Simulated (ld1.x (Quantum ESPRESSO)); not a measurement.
## Eu: pseudopotential generation

- system: europium (Eu, Z = 63), core [Kr], reference valence 4d10 4f6 5s2 5p6 5d1 6s2 6p0, valence charge 27.
- method: TM potential, PBEsol, scalar-relativistic, made with ld1.x (Quantum ESPRESSO) 7.5

### Input file
```
 &input
   title='Eu', zed=63., rel=1, dft='PBESOL', iswitch=3,
   config='[Xe] 4f6 5d1 6s2 6p0',
   nld=4, rlderiv=2.75, eminld=-12.0, emaxld=5.0, deld=0.04
 /
 &inputp
   pseudotype=2, tm=.true., lloc=-1, rcloc=2.30,
   nlcc=.true., new_core_ps=.true., rcore=0.30,
   file_pseudopw='Eu.UPF', file_wfcaegen='ae.wfc', file_wfcncgen='nc.wfc', file_beta='beta', file_chi='chi'
 /
4
5S  1  0   2.00   0.00  1.95  1.95  0.0
5P  2  1   6.00   0.00  2.55  2.55  0.0
4D  3  2  10.00   0.00  0.70  0.70  0.0
4F  4  3   6.00   0.00  1.20  1.20  0.0
 &test
   configts(1)='4d10 4f6 5s2 5p6 5d1 6s2 6p0'
 /
```

Hardware: 1 CPU thread, shared host.

Command:
```bash
ld1.x < Eu.in > Eu.out
```

### Log
```
     Program LD1 v.7.5
     --------------------------- All-electron run ----------------------------

     Eu
     scalar relativistic calculation

     atomic number is 63.00
     dft =PBESOL   lsd =0 sic =0 latt =0  beta=0.20 tr2=1.0E-14
     Exchange-correlation= PBESOL
                           (   1   4  10   8   0   0   0)
     mesh =1261 r(mesh) = 100.16965 a.u. xmin = -7.00 dx = 0.01250
     1 Ry =  13.60569312 eV, c = 137.03599908

     n l     nl                  e(Ry)          e(Ha)          e(eV)
     1 0     1S 1( 2.00)     -3554.1891     -1777.0945    -48357.2058
     2 0     2S 1( 2.00)      -584.0859      -292.0430     -7946.8936
     2 1     2P 1( 6.00)      -520.4942      -260.2471     -7081.6847
     3 0     3S 1( 2.00)      -128.9622       -64.4811     -1754.6206
     3 1     3P 1( 6.00)      -109.1762       -54.5881     -1485.4180
     4 0     4S 1( 2.00)       -25.9997       -12.9999      -353.7440
     4 1     4P 1( 6.00)       -19.4800        -9.7400      -265.0388
     3 2     3D 1(10.00)       -82.7131       -41.3566     -1125.3692
     5 0     5S 1( 2.00)        -3.5461        -1.7731       -48.2476
     5 1     5P 1( 6.00)        -1.9583        -0.9791       -26.6437
     4 2     4D 1(10.00)       -10.3972        -5.1986      -141.4606
     4 3     4F 1( 6.00)        -0.6174        -0.3087        -8.3995
     5 2     5D 1( 1.00)        -0.1955        -0.0978        -2.6601
     6 0     6S 1( 2.00)        -0.3001        -0.1500        -4.0827
     6 1     6P 1( 0.00)        -0.0968        -0.0484        -1.3167

     final scf error:  6.2E-15 reached in  33 iterations

     Etot =  -21680.359526 Ry,  -10840.179763 Ha, -294976.318511 eV

     Ekin =   23227.312875 Ry,   11613.656438 Ha,  316023.691053 eV
     Encl =  -52826.840537 Ry,  -26413.420269 Ha, -718745.781009 eV
     Eh   =    8394.910383 Ry,    4197.455192 Ha,  114218.574468 eV
     Exc  =    -475.742247 Ry,    -237.871124 Ha,   -6472.803023 eV

     normalization and overlap integrals

     s(1S/1S) =  1.000000  <r> =   0.0223  <r2> =    0.0007  r(max) =   0.0142
     s(2S/2S) =  1.000000  <r> =   0.0951  <r2> =    0.0107  r(max) =   0.0806
     s(2P/2P) =  1.000000  <r> =   0.0839  <r2> =    0.0086  r(max) =   0.0652
     s(3S/3S) =  1.000000  <r> =   0.2497  <r2> =    0.0712  r(max) =   0.2304
     s(3P/3P) =  1.000000  <r> =   0.2481  <r2> =    0.0714  r(max) =   0.2247
     s(4S/4S) =  1.000000  <r> =   0.5654  <r2> =    0.3608  r(max) =   0.5256
     s(4P/4P) =  1.000000  <r> =   0.5984  <r2> =    0.4072  r(max) =   0.5526
     s(3D/3D) =  1.000000  <r> =   0.2260  <r2> =    0.0601  r(max) =   0.1839
     s(5S/5S) =  1.000000  <r> =   1.3587  <r2> =    2.0765  r(max) =   1.2145
     s(5P/5P) =  1.000000  <r> =   1.5891  <r2> =    2.8698  r(max) =   1.3763
     s(4D/4D) =  1.000000  <r> =   0.6515  <r2> =    0.4923  r(max) =   0.5737
     s(4F/4F) =  1.000000  <r> =   0.8939  <r2> =    1.0537  r(max) =   0.5882
     s(5D/5D) =  1.000000  <r> =   2.8441  <r2> =    9.9770  r(max) =   1.9776
     s(6S/6S) =  1.000000  <r> =   4.0242  <r2> =   18.3819  r(max) =   3.4276
     s(6P/6P) =  1.000000  <r> =   5.6151  <r2> =   36.4025  r(max) =   4.5693

     ------------------------ End of All-electron run ------------------------

     --------------------- Generating NC pseudopotential ---------------------

      Generating local potential from pseudized AE potential:
      Matching radius rcloc =   2.3000

      Local pseudo, rcloc= 2.298 Estimated cut-off energy=     4.76 Ry

      Computing core charge for nlcc:

       r > 0.30 : true rho core
      Core charge pseudized with two Bessel functions
      Integrated core pseudo-charge :  34.64

      Wfc   5S  rcut= 1.929  Using Troullier-Martins method

      Wfc   5P  rcut= 2.539  Using Troullier-Martins method

      Wfc   4D  rcut= 0.692  Using Troullier-Martins method

      Wfc   4F  rcut= 1.199  Using Troullier-Martins method

     ------------------- End of pseudopotential generation -------------------

     --------------------------- All-electron run ----------------------------

     Eu
     scalar relativistic calculation

     atomic number is 63.00
     dft =PBESOL   lsd =0 sic =0 latt =0  beta=0.20 tr2=1.0E-14
     Exchange-correlation= PBESOL
                           (   1   4  10   8   0   0   0)
     mesh =1261 r(mesh) = 100.16965 a.u. xmin = -7.00 dx = 0.01250
     1 Ry =  13.60569312 eV, c = 137.03599908

     n l     nl                  e(Ry)          e(Ha)          e(eV)
     1 0     1S 1( 2.00)     -3554.1891     -1777.0945    -48357.2058
     2 0     2S 1( 2.00)      -584.0859      -292.0430     -7946.8936
     2 1     2P 1( 6.00)      -520.4942      -260.2471     -7081.6847
     3 0     3S 1( 2.00)      -128.9622       -64.4811     -1754.6206
     3 1     3P 1( 6.00)      -109.1762       -54.5881     -1485.4180
     4 0     4S 1( 2.00)       -25.9997       -12.9999      -353.7440
     4 1     4P 1( 6.00)       -19.4800        -9.7400      -265.0388
     3 2     3D 1(10.00)       -82.7131       -41.3566     -1125.3692
     5 0     5S 1( 2.00)        -3.5461        -1.7731       -48.2476
     5 1     5P 1( 6.00)        -1.9583        -0.9791       -26.6437
     4 2     4D 1(10.00)       -10.3972        -5.1986      -141.4606
     4 3     4F 1( 6.00)        -0.6174        -0.3087        -8.3995
     5 2     5D 1( 1.00)        -0.1955        -0.0978        -2.6601
     6 0     6S 1( 2.00)        -0.3001        -0.1500        -4.0827
     6 1     6P 1( 0.00)        -0.0968        -0.0484        -1.3167

     final scf error:  6.2E-15 reached in  33 iterations

     Etot =  -21680.359526 Ry,  -10840.179763 Ha, -294976.318511 eV

     Ekin =   23227.312875 Ry,   11613.656438 Ha,  316023.691053 eV
     Encl =  -52826.840537 Ry,  -26413.420269 Ha, -718745.781009 eV
     Eh   =    8394.910383 Ry,    4197.455192 Ha,  114218.574468 eV
     Exc  =    -475.742247 Ry,    -237.871124 Ha,   -6472.803023 eV

     normalization and overlap integrals

     s(1S/1S) =  1.000000  <r> =   0.0223  <r2> =    0.0007  r(max) =   0.0142
     s(2S/2S) =  1.000000  <r> =   0.0951  <r2> =    0.0107  r(max) =   0.0806
     s(2P/2P) =  1.000000  <r> =   0.0839  <r2> =    0.0086  r(max) =   0.0652
     s(3S/3S) =  1.000000  <r> =   0.2497  <r2> =    0.0712  r(max) =   0.2304
     s(3P/3P) =  1.000000  <r> =   0.2481  <r2> =    0.0714  r(max) =   0.2247
     s(4S/4S) =  1.000000  <r> =   0.5654  <r2> =    0.3608  r(max) =   0.5256
     s(4P/4P) =  1.000000  <r> =   0.5984  <r2> =    0.4072  r(max) =   0.5526
     s(3D/3D) =  1.000000  <r> =   0.2260  <r2> =    0.0601  r(max) =   0.1839
     s(5S/5S) =  1.000000  <r> =   1.3587  <r2> =    2.0765  r(max) =   1.2145
     s(5P/5P) =  1.000000  <r> =   1.5891  <r2> =    2.8698  r(max) =   1.3763
     s(4D/4D) =  1.000000  <r> =   0.6515  <r2> =    0.4923  r(max) =   0.5737
     s(4F/4F) =  1.000000  <r> =   0.8939  <r2> =    1.0537  r(max) =   0.5882
     s(5D/5D) =  1.000000  <r> =   2.8441  <r2> =    9.9770  r(max) =   1.9776
     s(6S/6S) =  1.000000  <r> =   4.0242  <r2> =   18.3819  r(max) =   3.4276
     s(6P/6P) =  1.000000  <r> =   5.6151  <r2> =   36.4025  r(max) =   4.5693

     ------------------------ End of All-electron run ------------------------

     Computing logarithmic derivative in   2.75422

       Warning: n=3, l=2 expected 0 nodes, found 1
       Setting wfc to zero for this iteration
       (This warning will only be printed once per wavefunction)

       Warning: n=1, l=0 expected 0 nodes, found 1
       Setting wfc to zero for this iteration
       (This warning will only be printed once per wavefunction)

       Warning: n=2, l=1 expected 0 nodes, found 1
       Setting wfc to zero for this iteration
       (This warning will only be printed once per wavefunction)

       Warning: n=4, l=3 expected 0 nodes, found 1
       Setting wfc to zero for this iteration
       (This warning will only be printed once per wavefunction)

       Warning: n=4, l=2 expected 1 nodes, found 2
       Setting wfc to zero for this iteration
       (This warning will only be printed once per wavefunction)

       Warning: n=2, l=0 expected 1 nodes, found 2
       Setting wfc to zero for this iteration
       (This warning will only be printed once per wavefunction)

 %%%%%%%%%%%%%%%%%%%%%%%%%%%%%%%%%%%%%%%%%%%%%%%%%%%%%%%%%%%%%%%%%%%%%%%%%%%%%%
     Error in routine run_pseudo (1):
     Errors in PS-KS equation
 %%%%%%%%%%%%%%%%%%%%%%%%%%%%%%%%%%%%%%%%%%%%%%%%%%%%%%%%%%%%%%%%%%%%%%%%%%%%%%

     stopping ...
```

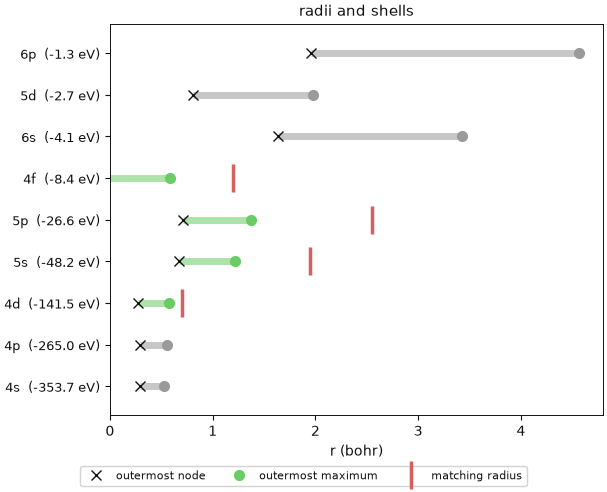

Figure 1. Outer shells of the all-electron reference atom: each bar runs from the outermost node (or the nucleus) to the outermost maximum of u(r); the tick is the radius chosen for the pseudo-wave. Shells without a tick have no pseudo-wave of their own. Levels, nodes and maxima are from ld1.x, scalar-relativistic.

- Radii against the shells: 4d: 0.70 bohr, outside the maximum; 5s: 1.95 bohr, outside the maximum; 5p: 2.55 bohr, outside the maximum; 4f: 1.20 bohr, outside the maximum.

### What the run reported

| quantity | value |
| --- | --- |
| outcome | ended with an error |
| wall time | 0.9 s |

### Diagnosis

The generator stopped with the message “run_pseudo: Errors in PS-KS equation”. In words: the pseudo-atom solver did not find the valence states with the expected number of nodes, which is the usual sign of a ghost state.
